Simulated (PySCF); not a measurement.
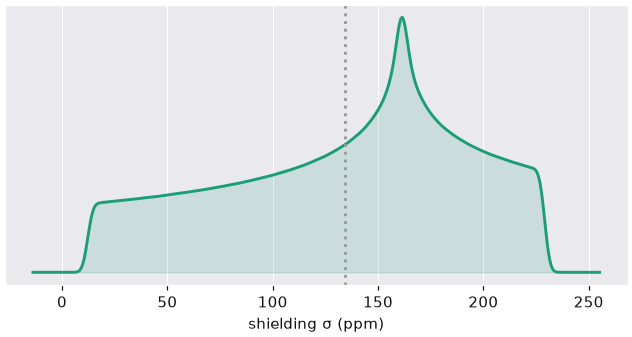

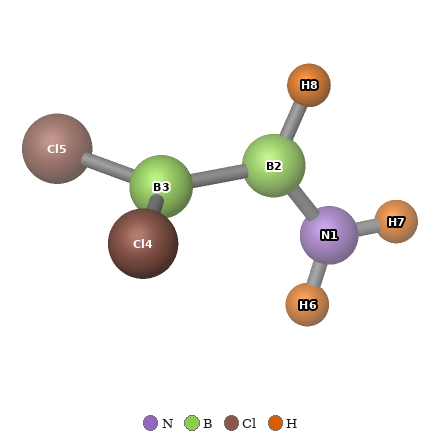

Static powder pattern (¹⁵N) from GIAO shielding tensors of B₂NH₃Cl₂, SMILES NBB(Cl)Cl, PBE0/pcSseg-1 (IEF-PCM dimethylsulfoxide) in PySCF, at a PBE0-D3(BJ)/def2-SVP geometry (no frequency check); absolute shielding, one fixed geometry of the isolated molecule without any motion, no dipolar terms. The dotted line is the isotropic value; skew is 3(σiso − σ22)/span.

The pattern belongs to N1. Give the principal values, span and skew.

N1: σ11, σ22, σ33 = 12, 161, 229 ppm, isotropic 134, span 217 ppm, skew −0.37.

Known limits of this run: one conformer of a flexible molecule.

The PBE0/pcSseg-1 NMR shielding run behind this (8 atoms in its input) took 15 s on one thread of Intel Xeon at 2.5 GHz, with a peak memory of 0.54 GiB. The host was shared, so the time is rough.
